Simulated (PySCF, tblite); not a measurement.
# Ge2H6O: bond homolysis

Aim: compute the bond homolysis of Ge2H6O (`[GeH3][O][GeH3]`).

Computed with tblite 0.8.0 and PySCF 2.14.0 and routines of our own; the level stands in each step. Atoms count from 0.

### Step 1. The starting structure

9 atoms, charge 0, multiplicity 1; geometry from: start built from the parent or by distance geometry.

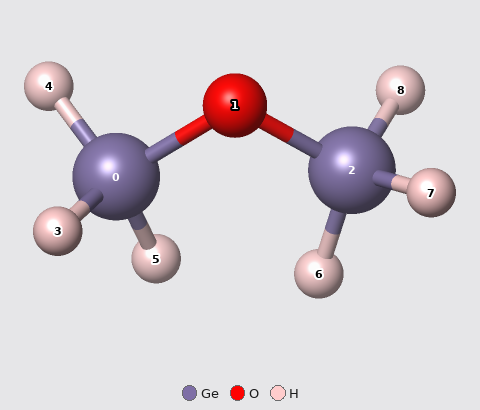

The starting geometry (germanium purple, oxygen red, hydrogen pink).

### Step 2. Relaxing the molecule with GFN2-xTB

The job: settings as JSON, then the geometry in Å.

```
{"job": {"kind": "relax", "xc": "GFN2-xTB", "basis": "xTB"}, "charge": 0, "multiplicity": 1}
Ge     1.427200    -0.242100     0.050500
O      0.114700     0.489100    -1.007800
Ge    -1.388800     0.259000    -0.094300
H      1.992200    -1.398300    -0.764700
H      2.425700     0.896900     0.310700
H      0.825100    -0.676400     1.398600
H     -1.163600    -0.665400     1.097500
H     -2.415100    -0.280400    -1.103800
H     -1.790400     1.629700     0.490200
```

Started as:

```console
OMP_NUM_THREADS=1 python redox_run.py task.json out
```

This one command runs all jobs of the session in turn.

Standard output:

```text
step      E/eV     max force
  0    -298.87191    1.510
  1    -298.93973    1.279
  2    -299.06640    0.690
  3    -299.09151    0.464
  4    -299.14410    0.555
  5    -299.15664    0.516
  6    -299.25004    0.313
  7    -299.26216    0.317
  8    -299.28212    0.308
  9    -299.30143    0.336
 10    -299.32413    0.412
 11    -299.34156    0.324
 12    -299.34966    0.166
 13    -299.35272    0.167
 14    -299.35663    0.188
 15    -299.36194    0.286
 16    -299.36853    0.338
 17    -299.37378    0.252
 18    -299.37694    0.135
 19    -299.37881    0.135
 20    -299.38040    0.119
 21    -299.38188    0.099
 22    -299.38292    0.075
 23    -299.38368    0.083
 24    -299.38456    0.083
 25    -299.38540    0.069
 26    -299.38583    0.035
 27    -299.38595    0.025
 28    -299.38599    0.024
 29    -299.38604    0.022
 30    -299.38610    0.023
 31    -299.38619    0.023
 32    -299.38625    0.016
 33    -299.38627    0.011
 34    -299.38628    0.009
 35    -299.38088    0.256
 36    -299.38305    0.201
 37    -299.38681    0.139
 38    -299.38714    0.096
 39    -299.38746    0.030
 40    -299.38750    0.029
 41    -299.38767    0.021
 42    -299.38771    0.020
 43    -299.38777    0.017
 44    -299.38781    0.016
 45    -299.38784    0.019
 46    -299.38787    0.018
 47    -299.38790    0.016
 48    -299.38793    0.017
 49    -299.38797    0.020
 50    -299.38802    0.027
 51    -299.38806    0.023
 52    -299.38810    0.018
 53    -299.38813    0.020
 54    -299.38818    0.026
 55    -299.38829    0.046
 56    -299.38859    0.086
 57    -299.38926    0.175
 58    -299.39010    0.239
 59    -299.39187    0.205
 60    -299.39388    0.041
 61    -299.39411    0.060
 62    -299.39438    0.038
 63    -299.39452    0.030
 64    -299.39500    0.030
 65    -299.39522    0.029
 66    -299.39538    0.021
 67    -299.39545    0.017
 68    -299.39548    0.014
 69    -299.39549    0.012
 70    -299.39553    0.016
 71    -299.39558    0.014
 72    -299.39561    0.011
 73    -299.39562    0.009
```

Along the way: (not every step is listed)

```csv
step,energy from step 0 (eV),largest force (eV/Å)
0,0.0000,1.5105
1,-0.0678,1.2789
2,-0.1945,0.6896
3,-0.2196,0.4642
4,-0.2722,0.5555
5,-0.2847,0.5155
6,-0.3781,0.3127
7,-0.3902,0.3174
8,-0.4102,0.3076
14,-0.4847,0.1881
20,-0.5085,0.1189
26,-0.5139,0.0349
32,-0.5143,0.0164
38,-0.5152,0.0963
44,-0.5159,0.0164
50,-0.5161,0.0269
56,-0.5167,0.0865
62,-0.5225,0.0383
68,-0.5236,0.0137
69,-0.5236,0.0124
70,-0.5236,0.0156
71,-0.5237,0.0139
72,-0.5237,0.0106
73,-0.5237,0.0087
```

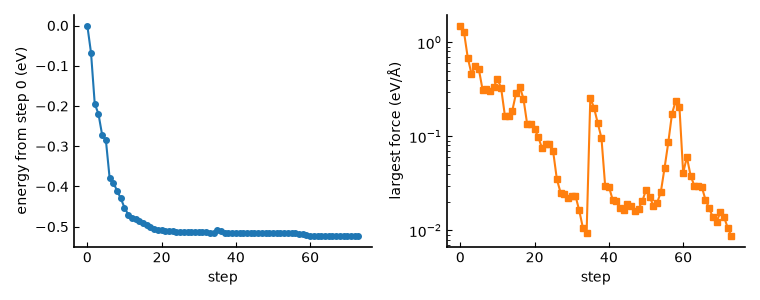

Energy and largest force along the relaxation.

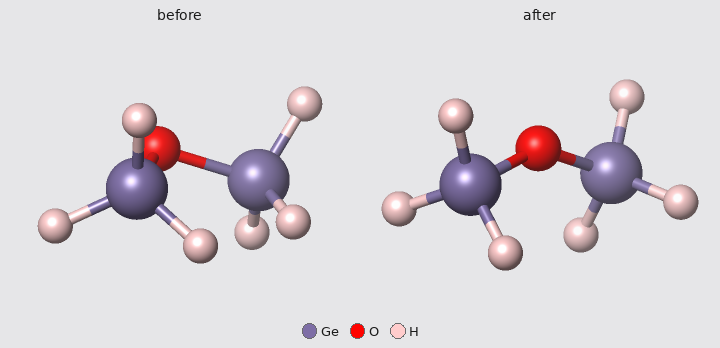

Before and after, at one scale.

Distances of close pairs at the start and the end, largest changes first:

```csv
bond,before (Å),after (Å),change (Å)
Ge0–O1,1.838,1.742,-0.096
Ge2–H8,1.543,1.496,-0.048
Ge0–H4,1.537,1.495,-0.042
Ge0–H5,1.539,1.502,-0.037
Ge2–H7,1.537,1.501,-0.037
O1–Ge2,1.774,1.742,-0.032
Ge2–H6,1.525,1.502,-0.023
Ge0–H3,1.523,1.502,-0.021
```

The next job starts from the end point, and lists it.

### Step 3. Infrared spectrum with GFN2-xTB

The job: settings as JSON, then the geometry in Å.

```
{"job": {"kind": "ir", "xc": "GFN2-xTB", "basis": "xTB"}, "charge": 0, "multiplicity": 1}
Ge     1.640310    -0.275792     0.109014
O      0.094008     0.507050    -0.063496
Ge    -1.632827     0.276937    -0.047938
H      1.683439    -1.487550    -0.777647
H      2.597897     0.788858    -0.321666
H      1.806128    -0.656720     1.552140
H     -1.999151    -0.714610     1.019606
H     -2.032870    -0.218848    -1.406800
H     -2.153032     1.649096     0.241065
```

Standard output:

```text
mode    cm-1     km/mol
  1      10.7      0.61
  2      62.4      4.37
  3      83.7      2.84
  4     319.2      6.33
  5     572.6      7.54
  6     579.0     38.41
  7     588.6    150.18
  8     607.2    170.38
  9     651.7   1039.30
 10     782.6      0.79
 11     792.0     10.57
 12     799.6    331.76
 13     802.1     48.74
 14     810.3    123.45
 15     811.9    283.41
 16    1926.1     84.00
 17    1927.7     87.01
 18    1994.1     83.29
 19    2007.2    901.33
 20    2038.7    222.61
 21    2045.1    785.98
ZPE 120.897  H(298)-E 141.763  G(298)-E 36.409 kJ/mol  S 353.36 J/(mol K)
```

The strongest bands and the atoms that carry them (share of the mass-weighted mode):

```csv
cm⁻¹,km/mol,atoms
589,150.2,"H7 32 %, H8 19 %, H5 17 %"
607,170.4,"H4 26 %, H8 20 %, H6 12 %, H5 11 %"
652,1039.3,"O1 50 %, H6 11 %"
800,331.8,"H8 30 %, H4 24 %, H6 21 %, H3 16 %"
812,283.4,"H5 38 %, H3 36 %"
2007,901.3,"H7 33 %, H6 28 %, H5 19 %, H3 17 %"
2039,222.6,"H8 54 %, H4 30 %"
2045,786.0,"H4 53 %, H8 28 %"
```

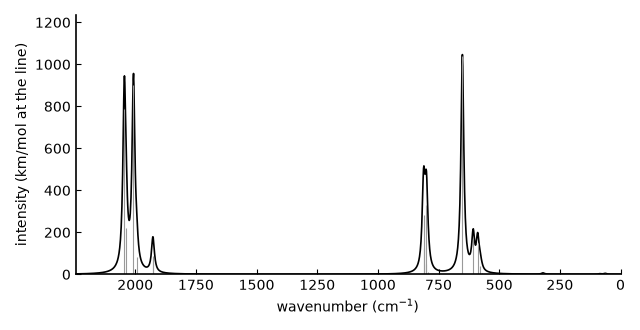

The infrared spectrum from these modes, unscaled. Lines are broadened to a width of 14 cm⁻¹ (Lorentzian).

### Step 4. Optimising the geometry at PBE0-D3(BJ)/def2-SVP

The job, as its differences from that of step 3:

```diff
@@ -1,2 +1,2 @@
-{"job": {"kind": "ir", "xc": "GFN2-xTB", "basis": "xTB"}, "charge": 0, "multiplicity": 1}
+{"job": {"xc": "PBE0", "basis": "def2-SVP", "d3": "d3bj", "grid": 1, "kind": "geom"}, "charge": 0, "multiplicity": 1}
 Ge     1.640310    -0.275792     0.109014
```

Standard output:

```text
step   0  E = -4231.65559064  max force = 0.013794
step   1  E = -4231.66039074  max force = 0.005009
step   2  E = -4231.66147601  max force = 0.002356
step   3  E = -4231.66179129  max force = 0.000962
step   4  E = -4231.66189045  max force = 0.000746
step   5  E = -4231.66191912  max force = 0.000268
step   6  E = -4231.66194941  max force = 0.000467
step   7  E = -4231.66202317  max force = 0.001344
step   8  E = -4231.66206104  max force = 0.001308
step   9  E = -4231.66209573  max force = 0.000454
step  10  E = -4231.66210021  max force = 0.000122
optimisation converged
```

Wall time 87 s (1 thread of Arm Neoverse N1, shared host).

Step by step:

```csv
step,energy from step 0 (eV),largest force component (eV/Å)
0,0.0000,0.7093
1,-0.1306,0.2576
2,-0.1601,0.1212
3,-0.1687,0.0495
4,-0.1714,0.0384
5,-0.1722,0.0138
6,-0.1730,0.0240
7,-0.1750,0.0691
8,-0.1761,0.0673
9,-0.1770,0.0233
10,-0.1771,0.0063
```

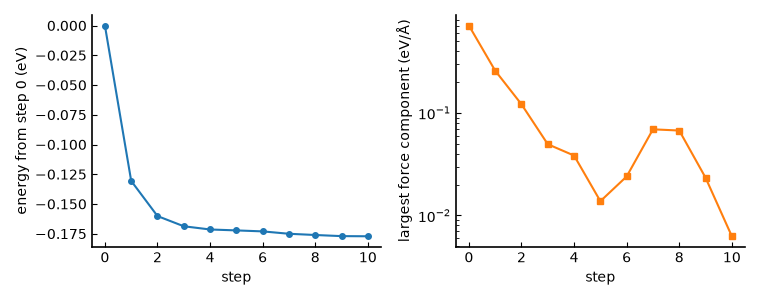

Energy and force, step by step.

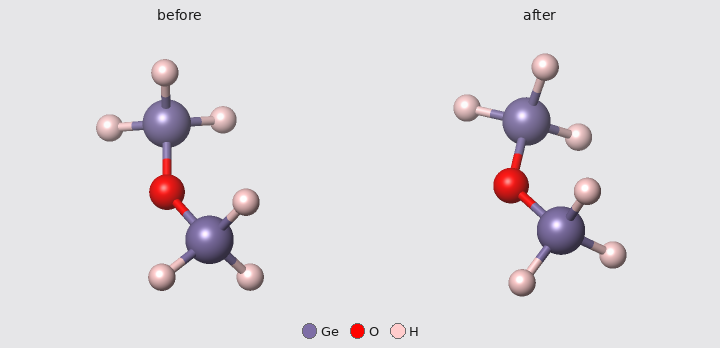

Before and after, at one scale.

Distances of close pairs at the start and the end, largest changes first:

```csv
bond,before (Å),after (Å),change (Å)
Ge2–H7,1.501,1.544,+0.043
Ge0–H3,1.502,1.544,+0.042
Ge0–H5,1.502,1.543,+0.041
Ge2–H6,1.502,1.543,+0.041
Ge0–H4,1.495,1.535,+0.040
Ge2–H8,1.496,1.535,+0.040
Ge0–O1,1.742,1.776,+0.034
O1–Ge2,1.742,1.776,+0.034
```

The end geometry stands in the next job.

```csv
at the end point,value
"rotational constants (GHz, main isotopes)","24.660, 1.214, 1.192"
dipole moment (D),0.95
```

### Step 5. Harmonic vibrations (Ge₂H₆O): PBE0-D3(BJ)/def2-SVP

The job: settings as JSON, then the geometry in Å.

```
{"job": {"xc": "PBE0", "basis": "def2-SVP", "d3": "d3bj", "grid": 2, "kind": "hessian"}, "charge": 0, "multiplicity": 1}
Ge     1.587692    -0.295608     0.011574
O      0.162406     0.761175     0.084850
Ge    -1.566608     0.355370     0.065912
H      1.460729    -1.239484    -1.203465
H      2.795754     0.640388    -0.136616
H      1.681473    -1.121460     1.311471
H     -1.920586    -0.441767     1.338984
H     -1.876683    -0.490591    -1.187450
H     -2.313041     1.696593     0.027988
```

Standard output:

```text
coarse grid: 34848 points
cycle   1  E = -4231.5238805204  dE = -1.154e+00  |g| = 9.067e-01  |ddm| = 2.841e+00
cycle   2  E = -4231.0324523979  dE =  4.914e-01  |g| = 1.778e+00  |ddm| = 2.249e+00
cycle   3  E = -4231.6546649489  dE = -6.222e-01  |g| = 2.075e-01  |ddm| = 1.791e+00
cycle   4  E = -4231.6617316306  dE = -7.067e-03  |g| = 5.654e-02  |ddm| = 1.997e-01
cycle   5  E = -4231.6620918043  dE = -3.602e-04  |g| = 4.662e-03  |ddm| = 3.457e-02
cycle   6  E = -4231.6621000617  dE = -8.257e-06  |g| = 5.534e-04  |ddm| = 7.778e-03
final grid: 69520 points
cycle   7  E = -4231.6621013715  dE = -1.070e-07  |g| = 4.105e-04  |ddm| = 1.474e-03
cycle   8  E = -4231.6621013864  dE = -1.490e-08  |g| = 4.371e-04  |ddm| = 8.313e-04
cycle   9  E = -4231.6621014126  dE = -2.621e-08  |g| = 7.054e-05  |ddm| = 3.178e-04
cycle  10  E = -4231.6621014137  dE = -1.106e-09  |g| = 3.474e-05  |ddm| = 9.810e-05
cycle  11  E = -4231.6621014139  dE = -2.237e-10  |g| = 1.934e-06  |ddm| = 2.673e-05
cycle  12  E = -4231.6621014139  dE = -3.638e-12  |g| = 5.160e-07  |ddm| = 3.535e-06
converged SCF energy = -4231.6621014139

mode    cm-1
  1      44.1
  2      65.8
  3     106.8
  4     465.2
  5     620.9
  6     625.4
  7     658.3
  8     681.7
  9     810.9
 10     869.3
 11     873.4
 12     876.3
 13     878.8
 14     903.8
 15     948.0
 16    2137.1
 17    2140.5
 18    2144.6
 19    2149.3
 20    2181.4
 21    2184.1
ZPE 133.776  H(298)-E 153.096  G(298)-E 51.420 kJ/mol  S 341.02 J/(mol K)
```

Run time: 3.8 min. Hardware: 1 thread of Arm Neoverse N1, shared host; peak memory 1.6 GiB.

Zero-point energy 133.78 kJ/mol (xTB gave 120.90).

### Step 6. Single point (Ge2H6O): M06-2X/def2-TZVP

Geometry: PBE0-D3(BJ)/def2-SVP.

The job, as its differences from that of step 5:

```diff
@@ -1,2 +1,2 @@
-{"job": {"xc": "PBE0", "basis": "def2-SVP", "d3": "d3bj", "grid": 2, "kind": "hessian"}, "charge": 0, "multiplicity": 1}
+{"job": {"kind": "sp", "xc": "M06-2X", "basis": "def2-TZVP", "grid": 3}, "charge": 0, "multiplicity": 1}
 Ge     1.587692    -0.295608     0.011574
```

Standard output:

```text
coarse grid: 34848 points
cycle   1  E = -4232.7392650711  dE = -1.232e+00  |g| = 9.024e-01  |ddm| = 2.209e+00
cycle   2  E = -4232.5987309859  dE =  1.405e-01  |g| = 1.282e+00  |ddm| = 9.938e-01
cycle   3  E = -4232.8570161578  dE = -2.583e-01  |g| = 1.509e-01  |ddm| = 6.667e-01
cycle   4  E = -4232.8600520581  dE = -3.036e-03  |g| = 3.670e-02  |ddm| = 8.319e-02
cycle   5  E = -4232.8602106218  dE = -1.586e-04  |g| = 3.315e-03  |ddm| = 2.405e-02
cycle   6  E = -4232.8602135681  dE = -2.946e-06  |g| = 6.747e-04  |ddm| = 4.487e-03
final grid: 114216 points
cycle   7  E = -4232.8608192351  dE = -5.347e-06  |g| = 1.125e-03  |ddm| = 7.142e-03
cycle   8  E = -4232.8608193335  dE = -9.839e-08  |g| = 1.013e-03  |ddm| = 1.159e-03
cycle   9  E = -4232.8608194383  dE = -1.048e-07  |g| = 2.130e-04  |ddm| = 4.795e-04
cycle  10  E = -4232.8608194454  dE = -7.121e-09  |g| = 1.271e-04  |ddm| = 1.828e-04
cycle  11  E = -4232.8608194479  dE = -2.504e-09  |g| = 1.478e-05  |ddm| = 7.198e-05
converged SCF energy = -4232.8608194479
```

Run time: 19 s. Hardware: 1 thread of Arm Neoverse N1, shared host; peak memory 0.8 GiB.

### Step 7. Relaxing the molecule with GFN2-xTB

This step treats GeH₃ radical, labelled `[GeH3]` (the label fixes atoms and charge, not where charge and spin sit).

The job: settings as JSON, then the geometry in Å.

```
{"job": {"kind": "relax", "xc": "GFN2-xTB", "basis": "xTB"}, "charge": 0, "multiplicity": 2}
Ge     1.603900    -0.301700     0.006300
H      1.450000    -1.230800    -1.226500
H      2.813200     0.632800    -0.133400
H      1.679000    -1.106800     1.290900
```

Standard output:

```text
step      E/eV     max force
  0     -92.07717    1.328
  1     -92.11099    1.137
  2     -92.21804    0.467
  3     -92.22376    0.400
  4     -92.24028    0.265
  5     -92.24175    0.172
  6     -92.24331    0.048
  7     -92.24352    0.018
  8     -92.24353    0.008
```

Along the way:

```csv
step,energy from step 0 (eV),largest force (eV/Å)
0,0.0000,1.3278
1,-0.0338,1.1372
2,-0.1409,0.4674
3,-0.1466,0.4000
4,-0.1631,0.2649
5,-0.1646,0.1718
6,-0.1661,0.0476
7,-0.1664,0.0176
8,-0.1664,0.0081
```

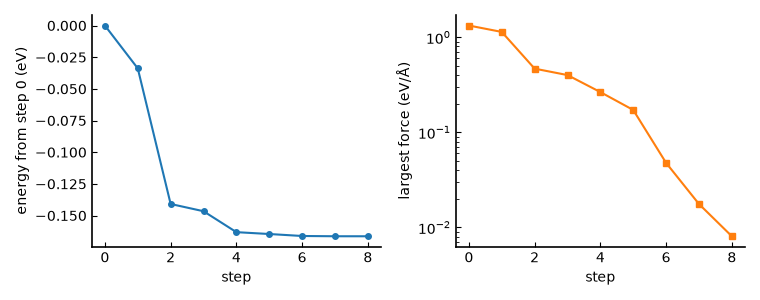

Energy and largest force along the relaxation.

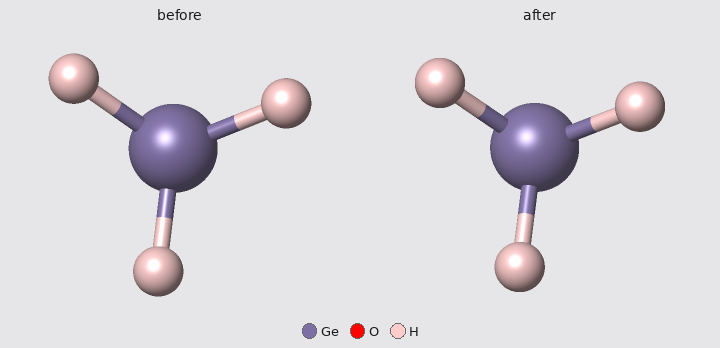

Before and after, at one scale.

Distances of close pairs at the start and the end, largest changes first:

```csv
bond,before (Å),after (Å),change (Å)
Ge0–H3,1.518,1.541,+0.023
Ge0–H1,1.551,1.541,-0.010
Ge0–H2,1.535,1.541,+0.006
```

The end geometry stands in the next job.

### Step 8. Harmonic vibrations with GFN2-xTB

The job: settings as JSON, then the geometry in Å.

```
{"job": {"kind": "ir", "xc": "GFN2-xTB", "basis": "xTB"}, "charge": 0, "multiplicity": 2}
Ge     1.475542    -0.214111     0.006243
H      1.525418    -1.218193    -1.161724
H      2.811756     0.539811    -0.137155
H      1.733399    -1.114125     1.229892
```

Standard output:

```text
mode    cm-1     km/mol
  1     810.9    191.78
  2     814.6    198.51
  3     815.5    266.91
  4    1581.8    106.59
  5    1786.8    775.87
  6    1787.8    776.60
ZPE 45.442  H(298)-E 55.962  G(298)-E -12.608 kJ/mol  S 229.99 J/(mol K)
```

The strongest bands and the atoms that carry them (share of the mass-weighted mode):

```csv
cm⁻¹,km/mol,atoms
811,191.8,"H1 50 %, H2 43 %"
815,198.5,"H3 53 %, H1 30 %, H2 16 %"
816,266.9,"H3 40 %, H2 39 %, H1 18 %"
1582,106.6,"H1 34 %, H2 33 %, H3 33 %"
1787,775.9,"H1 59 %, H2 36 %"
1788,776.6,"H3 63 %, H2 30 %"
```

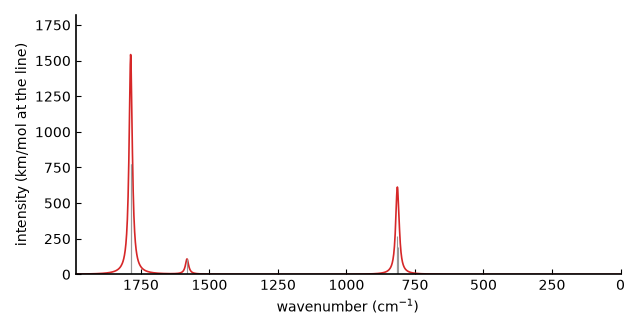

The infrared spectrum from these modes, unscaled. Lines are broadened to a width of 14 cm⁻¹ (Lorentzian).

### Step 9. Geometry optimisation at PBE0-D3(BJ)/def2-SVP

This step treats GeH3 radical, labelled `[GeH3]` (the label fixes atoms and charge, not where charge and spin sit).

The job: settings as JSON, then the geometry in Å.

```
{"job": {"xc": "PBE0", "basis": "def2-SVP", "d3": "d3bj", "grid": 1, "kind": "geom"}, "charge": 0, "multiplicity": 2}
Ge     1.475542    -0.214111     0.006243
H      1.525418    -1.218193    -1.161724
H      2.811756     0.539811    -0.137155
H      1.733399    -1.114125     1.229892
```

Standard output:

```text
step   0  E = -2078.21325403  max force = 0.016002
step   1  E = -2078.21831962  max force = 0.004156
step   2  E = -2078.21841571  max force = 0.002475
step   3  E = -2078.21847367  max force = 0.000208
step   4  E = -2078.21847531  max force = 0.001290
step   5  E = -2078.21848045  max force = 0.000486
step   6  E = -2078.21848089  max force = 0.000366
optimisation converged
```

It took 9.6 s on 1 thread of Arm Neoverse N1, shared host.

Step by step:

```csv
step,energy from step 0 (eV),largest force component (eV/Å)
0,0.0000,0.8229
1,-0.1378,0.2137
2,-0.1405,0.1273
3,-0.1420,0.0107
4,-0.1421,0.0663
5,-0.1422,0.0250
6,-0.1422,0.0188
```

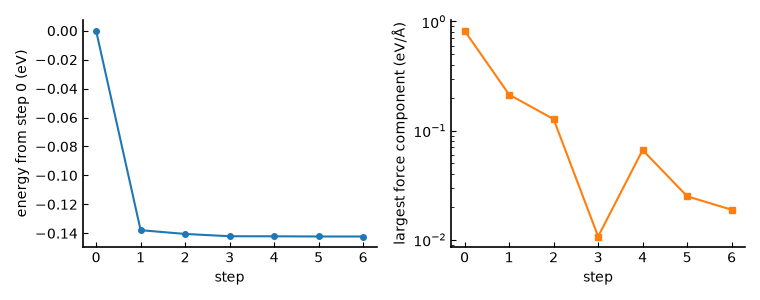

Energy and largest force along the relaxation.

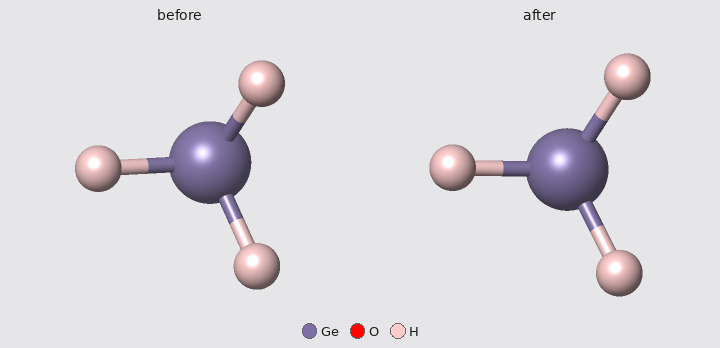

The geometry before (left) and after (right).

Distances of close pairs at the start and the end, largest changes first:

```csv
bond,before (Å),after (Å),change (Å)
Ge0–H3,1.541,1.542,+0.002
Ge0–H1,1.541,1.542,+0.001
Ge0–H2,1.541,1.541,-0.000
```

The end geometry stands in the next job.

```csv
at the end point,value
point group (found at 0.08 Å tolerance),C3v
"rotational constants (GHz, main isotopes)","129.6, 129.4, 77.578"
dipole moment (D),0.01
⟨S²⟩,0.752
```

### Step 10. Harmonic vibrations (GeH₃ radical): PBE0-D3(BJ)/def2-SVP

The job: settings as JSON, then the geometry in Å.

```
{"job": {"xc": "PBE0", "basis": "def2-SVP", "d3": "d3bj", "grid": 2, "kind": "hessian"}, "charge": 0, "multiplicity": 2}
Ge     1.615068    -0.282011     0.039683
H      1.293439    -1.126536    -1.209679
H      2.874093     0.578812    -0.179746
H      1.764018    -1.176976     1.287049
```

Standard output:

```text
coarse grid: 14832 points
cycle   1  E = -2078.2076559198  dE = -7.677e-01  |g| = 2.168e-01  |ddm| = 1.259e+00
cycle   2  E = -2078.2088021491  dE = -1.146e-03  |g| = 2.235e-01  |ddm| = 2.400e-01
cycle   3  E = -2078.2184352828  dE = -9.633e-03  |g| = 5.927e-03  |ddm| = 1.200e-01
cycle   4  E = -2078.2184777008  dE = -4.242e-05  |g| = 1.413e-03  |ddm| = 1.506e-02
cycle   5  E = -2078.2184803765  dE = -2.676e-06  |g| = 5.237e-04  |ddm| = 3.232e-03
final grid: 29160 points
cycle   6  E = -2078.2184595899  dE = -3.880e-07  |g| = 3.398e-04  |ddm| = 1.370e-03
cycle   7  E = -2078.2184596673  dE = -7.739e-08  |g| = 3.118e-04  |ddm| = 7.072e-04
cycle   8  E = -2078.2184597016  dE = -3.435e-08  |g| = 6.737e-05  |ddm| = 2.658e-04
cycle   9  E = -2078.2184597083  dE = -6.661e-09  |g| = 2.852e-05  |ddm| = 1.795e-04
cycle  10  E = -2078.2184597097  dE = -1.420e-09  |g| = 1.330e-06  |ddm| = 9.902e-05
cycle  11  E = -2078.2184597097  dE =  1.592e-11  |g| = 2.633e-07  |ddm| = 7.647e-06
converged SCF energy = -2078.2184597097

mode    cm-1
  1     695.7
  2     858.2
  3     860.0
  4    2113.3
  5    2150.8
  6    2155.4
ZPE 52.835  H(298)-E 63.384  G(298)-E -5.183 kJ/mol  S 229.97 J/(mol K)
```

Wall time 21 s (1 thread of Arm Neoverse N1, shared host); peak memory 0.72 GiB.

Zero-point energy 52.84 kJ/mol (xTB gave 45.44).

[end of part 1 of 3]
